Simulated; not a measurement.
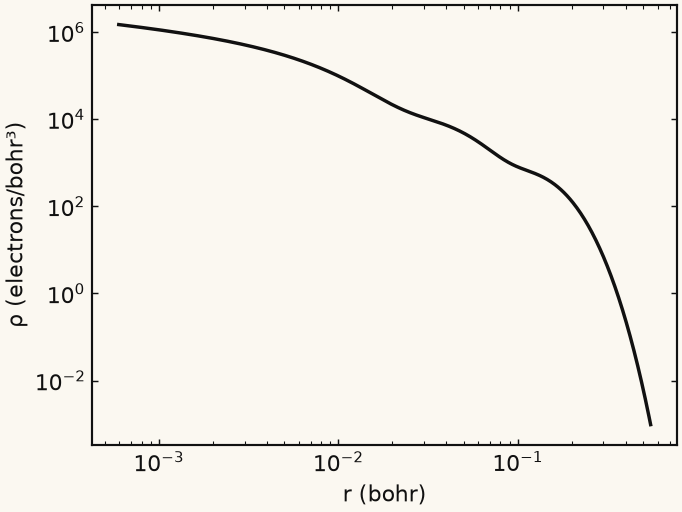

System: the Po⁵⁹⁺ ion, configuration [Ar] 3d7 (3d3/2: 4, 3d5/2: 3). Theory: Dirac Kohn-Sham, exchange-only PBE, spin-unpolarised, spherical densities, finite nucleus (computed with the in-house radial solver).

The plot shows the electron density ρ(r) on a logarithmic scale.

**What does the plot show?**

The density falls from 1.5×10⁶ electrons/bohr³ at the inner end (r = 0.00060 bohr) to 0.001 at r = 0.549 bohr, a common measure of the size of an atom or ion. The steps in the slope mark the shells; the radial density has its minima at 0.021 and 0.094 bohr.

Time and hardware: the run behind this needed 0.06 s of wall time on one thread (processor not recorded).
